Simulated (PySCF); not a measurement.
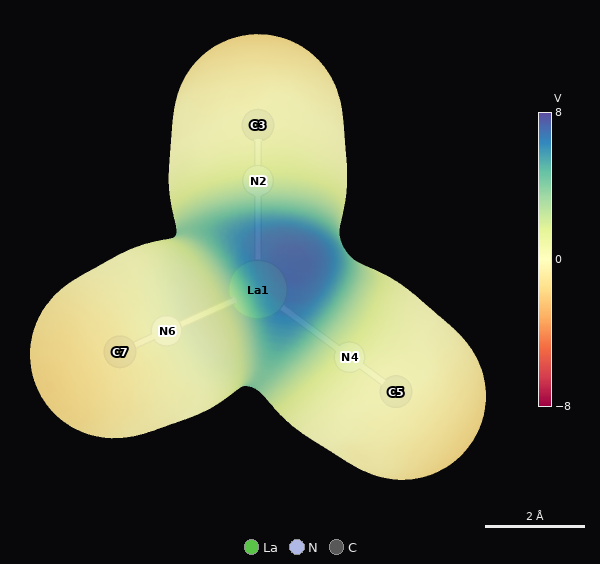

C3LaN3 (La(NC)3). The electrostatic potential painted on the density surface at 0.002 e/bohr³, seen at a tilt; the colour scale runs from red (negative) to blue (positive).

Core potentials replace the inner electrons of La.

Level of theory: RKS PBE0, La lcecp-1-SVP with ECP46, N def2-SVP, C def2-SVP; non-relativistic Hamiltonian with scalar-relativistic core potentials where named; density fitting in PySCF.

Input

```
mol = gto.M(atom='''
La     0.00000    -0.00000    -0.00000
N      2.33305    -0.00002    -0.00000
C      3.52004    -0.00003    -0.00000
N     -1.16651     2.02049     0.00000
C     -1.75999     3.04846     0.00000
N     -1.16654    -2.02047     0.00000
C     -1.76005    -3.04843     0.00000''',
    basis={'La': 'lcecp-1-SVP', 'N': 'def2-SVP', 'C': 'def2-SVP'},
    ecp={'La': 'lcecp-1-SVP'},
    charge=0, spin=0)
mf = dft.RKS(mol, xc='PBE0')
mf.grids.atom_grid = (75, 302)  # f atoms: at least (60, 302), unpruned
mf = mf.density_fit()  # La AutoAux, N def2-universal-JKFIT, C def2-universal-JKFIT
mf.conv_tol = 1e-09; mf.max_cycle = 55
mf.kernel(dm0)
```

Launched as:

```sh
OMP_NUM_THREADS=2 python run.py
```

### Where is the surface potential most negative and most positive?

The most negative region (about −1.7 V) lies over C3, C5 and C7, the most positive (about +7.3 V) over La1.

The PySCF run behind this (7 atoms in its input) took 29 s on 2 threads of Arm Neoverse N1. The host was shared with other jobs.
